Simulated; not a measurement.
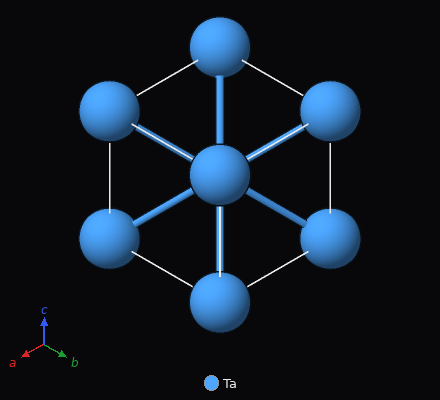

Ta (Im-3m, No. 229): the input geometry of an electronic-structure calculation (not necessarily at equilibrium).

```yaml
crystal:
  lattice:
    - [3.28029, 0.00000, 0.00000]
    - [0.00000, 3.28029, 0.00000]
    - [0.00000, 0.00000, 3.28029]
  atoms:
    - { symbol: Ta, position: [0.00000, 0.00000, 0.00000] }
    - { symbol: Ta, position: [0.50000, 0.50000, 0.50000] }
```

What will an iDPC-like image along [111] show? Simulated as the projected potential of neutral atoms (B = 0.5 Å²) blurred by a 1.30 Å probe, the thin-sample limit of integrated differential phase contrast.

Answer. The columns repeat on a hexagonal net with a repeat of 2.68 Å (plane group p6mm). All columns are alike (Ta). The shortest distance between visible columns is 2.68 Å in projection. Along the beam the structure repeats every 2.84 Å (by the cell; the image doesn't show it).

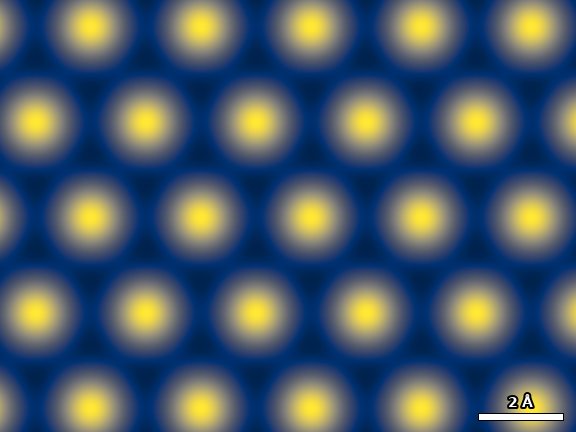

The simulated image.

Run time: the PBEsol single point behind this needed 4.2 s (wall time) on 4 threads (processor not recorded). The program was a development build.
